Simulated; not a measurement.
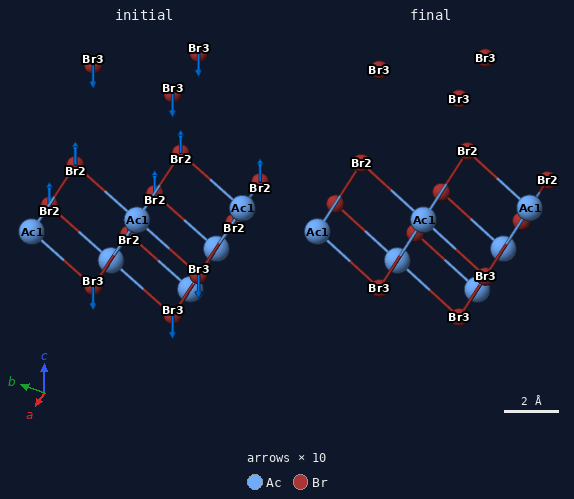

The structure of solid AcBr$_{2}$ (built on the CdI2 type) before (left) and after (right) a relaxation, at one scale. The blue arrows give the displacements (the part carried along by the change of the cell is left out), magnified 10 times.

Style: ball-and-stick. Shown: the atoms within 5.8 Å of the atom that moves most (axes of the cell of the calculation), from a free direction.

Case: volume 44.290 Å^3/atom.

Theory: DFT PBE, scalar-relativistic, plane waves, PAW. (plane-wave cutoff 600 eV; k-point mesh 10 × 10 × 4; occupations gaussian; smearing width 0.05 eV; no spin polarisation; cell relaxed at fixed volume; force threshold 0.04 eV/Å; at most 40 steps)

> What changed between the two?

The largest moves relative to the cell, 0.098 Å, are those of Br2 and Br3. Br2 goes along +c. Ac stays in place. The drawn cell changes at constant volume: a = b 4.128 → 4.156 Å (+0.7 %), c 9.004 → 8.882 Å (−1.4 %). Among the contacts that change: Ac1–Br2 3.110 → 3.168 Å. The space group stays P-3m1 (No. 164). Over 1 accepted move (2 points after the start) the energy falls by 29.9 meV per cell of the calculation. The largest force component goes from 0.31 to 0.024 eV/Å. The pressure goes from 1.46 to 0.02 GPa. At 1 point the geometry stayed and the basis and grid were re-selected for the new cell (energy shift of less than 0.05 meV per cell of the calculation at most each time). The run took of the order of 60 core-seconds on a shared host.

Limits of the set-up: an odd number of electrons was run without spin polarisation, which fails if the electron would localise.
